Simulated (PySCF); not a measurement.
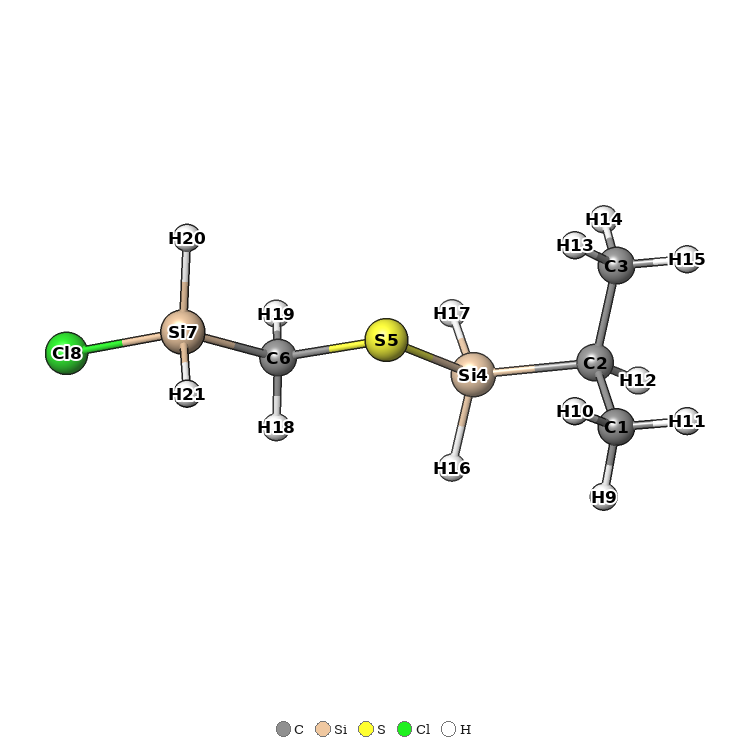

Computed geometry: GFN2-xTB optimisation. No frequency run is at hand to confirm it as a minimum. Electric field gradients from the ground-state density, PBE0/pcSseg-1 (PySCF 2.14.0), non-relativistic apart from any core potentials.

Give the largest field-gradient component, the quadrupole coupling constant and the asymmetry for 33S at S5 (Q = −67.81 mb), 35Cl at Cl8 (Q = −81.7 mb).

| atom | V_zz (a.u.) | e²qQ/h (MHz) | η |
| --- | --- | --- | --- |
| S5 | −2.391 | 38.1 | 0.91 |
| Cl8 | 2.097 | −40.3 | 0.04 |

The geometry is semi-empirical. Around Si such bond lengths and angles can be off by a tenth of an ångström or more and by several degrees, and values that hang on the shape move with them.

The PBE0/pcSseg-1 NMR shielding run behind this (21 atoms in its input) took 51 s (wall time) on one thread of Arm Neoverse V2, with a peak memory of 1.1 GiB. The host was shared with other jobs.
